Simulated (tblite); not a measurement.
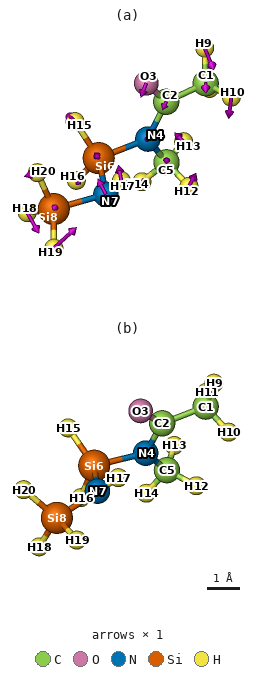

The structure of C$_{3}$H$_{12}$N$_{2}$OSi$_{2}$ before (top) and after (bottom) a relaxation, at one scale. The purple arrows give the displacements, at their true length.

A ball-and-stick model, seen from a free direction.

Level of theory: tblite, GFN2-xTB geometry optimisation, gas phase. 

Q: Summarise the run.

A: The energy falls by 26.0 kcal/mol in 142 geometry steps. The largest move after the best rigid fit is that of H9, 1.14 Å. Largest moves by element: H 1.14 Å, N 0.58 Å, O 0.51 Å, C 0.43 Å, Si 0.32 Å. Near-neighbour distances that change, for instance: O3–Si6 2.936 → 2.553 Å, C2–N4 1.424 → 1.337 Å, N7–Si8 1.799 → 1.733 Å, Si6–N7 1.784 → 1.722 Å. Bond angles that change, for instance: Si6–N7–Si8 106.0° → 126.2°, N7–Si6–H15 107.8° → 118.6°, C2–N4–Si6 119.6° → 109.3°. Among other motions, groups turn about C1–C2 by about 30°, N4–Si6 by about 30°, N4–C5 by about 25°.

Cost: the GFN2-xTB geometry optimisation behind this (20 atoms in its input) took 4 s on one thread of Intel Xeon at 2.5 GHz, with a peak memory of 0.18 GiB. The host was shared with other jobs.
